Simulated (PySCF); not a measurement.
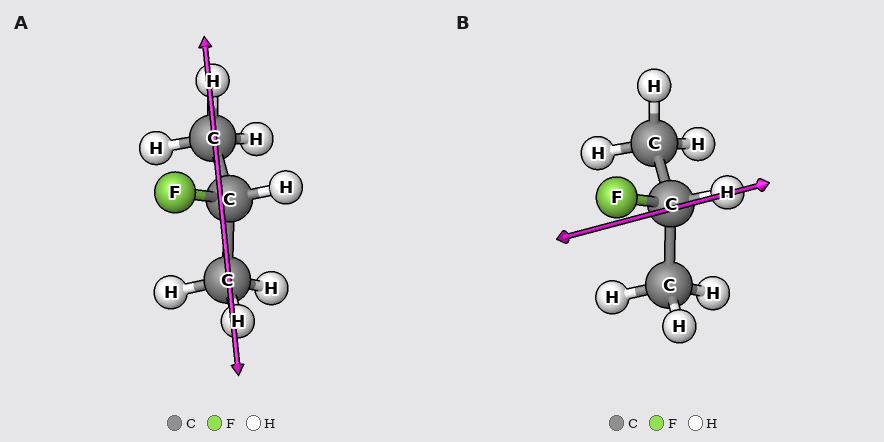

The double arrows show the directions of two transition dipoles from the ground state (lengths mean nothing). Computed geometry: PBE0-D3(BJ)/def2-SVP optimisation. No frequency run is at hand to confirm it as a minimum. Properties computed with TDDFT ωB97X-D/def2-SVPD, vertical, gas phase, core orbitals frozen in the response (PySCF 2.14.0).

One belongs to singlet state 2 and one to singlet state 3. Which is which?

A: state 2, 9.46 eV (131 nm), oscillator strength 0.037, mainly HOMO−1 → LUMO (weight 0.92).
B: state 3, 10.13 eV (122 nm), oscillator strength 0.16, mainly HOMO → LUMO+2 (weight 0.73).

Run time: the TDDFT wB97X-D/def2-SVPD run behind this (11 atoms in its input) took 31 s (wall time) on one thread of Intel Xeon Platinum 8375C, with a peak memory of 0.57 GiB. The host was shared, so the time is rough.
